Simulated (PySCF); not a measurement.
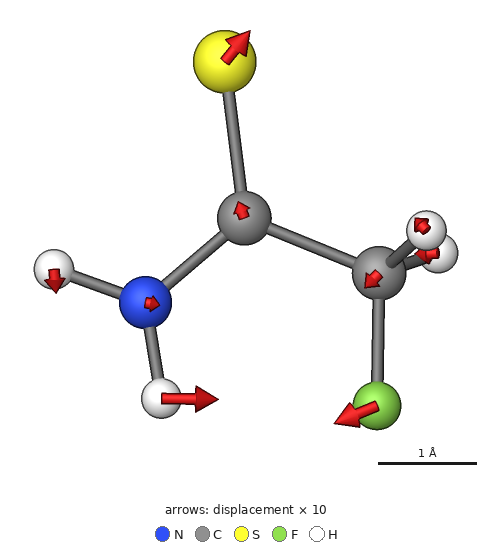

A relaxation of C2H4FNS. The starting structure is drawn; red arrows show the displacements, 10 times their true length. The two geometries are superimposed by the best rigid fit.

Style: ball-and-stick. Shown face on.

The start comes from GFN2-xTB.

Theory: PBE0-D3(BJ)/def2-SVP geometry optimisation, gas phase in PySCF 2.14.0, density-fitted response routines. 

### Describe the change and its energy.

An H atom moves most after the best rigid fit: 0.060 Å. By element the largest moves are H 0.060 Å, F 0.050 Å, S 0.043 Å, C 0.022 Å, N 0.016 Å. Near-neighbour distances that change, for instance: C–S 1.636 → 1.646 Å, C–H 1.095 → 1.101 Å, H–N 1.006 → 1.012 Å, C–C 1.505 → 1.509 Å. Bond angles that change, for instance: N–C–C 116.8° → 114.2°, N–C–S 123.3° → 125.8°. The energy falls by 2.99 kJ/mol in 8 geometry steps. The largest force component goes from 0.47 to 0.017 eV/Å. The run took roughly 24 core-seconds on a shared host.
